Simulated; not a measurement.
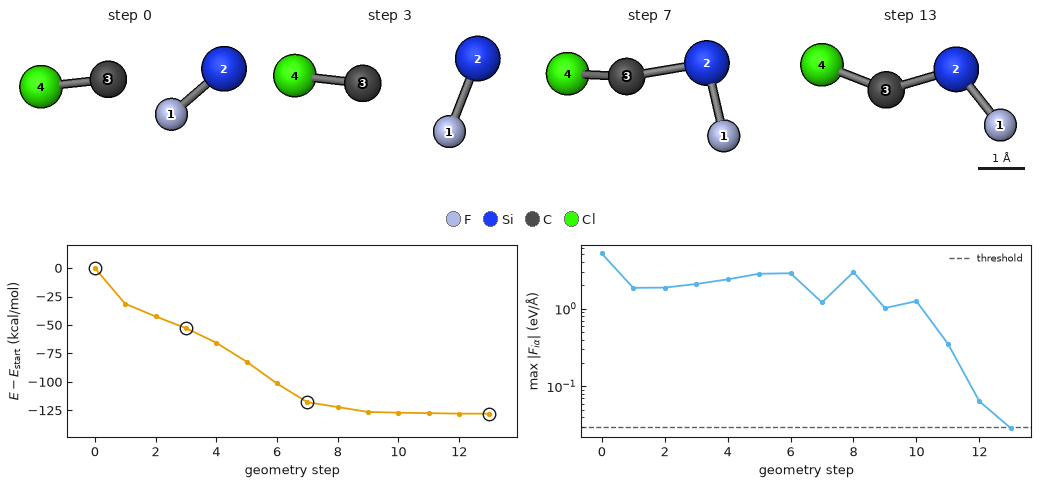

Frames of a relaxation of SiCClF, marked on the history of the run. The picture is a ball-and-stick view, seen at a tilt.



Computed with RKS PBE-D4/def2-SVP.

Input file:
```yaml
crystal:
  periodic: [false, false, false]
  atoms:
    - {symbol: F, position_ang: [-0.473582, -0.561107, 0.747919]}
    - {symbol: Si, position_ang: [-0.303845, 0.275674, 2.104943]}
    - {symbol: C, position_ang: [0.237721, 0.182392, -0.629307]}
    - {symbol: Cl, position_ang: [0.539706, 0.103041, -2.223555]}
basis:
  gaussian: {orbitals: def2-SVP}
hamiltonian: {xc: pbe, dispersion: d4}
relax: {f_tol: 0.03, max_steps: 250}
```

Launched with:
```bash
dft run in.yaml --threads 2 --pin off --events-out ev --progress --plain --max-ram 4352MiB
```

Q: Describe the path.

A: The energy falls by 127.9 kcal/mol in 13 geometry steps. Largest force component: 5.1 eV/Å at the start, 0.029 eV/Å at the end. F1 moves most after the best rigid fit: 1.21 Å. Largest moves by element: F 1.21 Å, Si 1.15 Å, Cl 0.49 Å, C 0.24 Å. Near-neighbour distances that change, for instance: Si2–Cl4 4.413 → 3.235 Å, F1–C3 1.719 → 2.871 Å, Si2–C3 2.789 → 1.737 Å, F1–Si2 1.603 → 1.646 Å. New bonds form, among them: Si2–C3 (2.79 → 1.74 Å). From step 0 to 3: F1 moves most (0.58 Å), energy −52.7 kcal/mol. From step 3 to 7: Si2 moves most (0.77 Å), energy −65.1 kcal/mol. From step 7 to 13: F and C atoms move most (0.39 Å), energy −10.1 kcal/mol.

Run time: the run behind this (4 atoms in its input) took 13 s on 2 threads of Arm Neoverse V2. The host was shared, so the time is rough. The program was a development build.
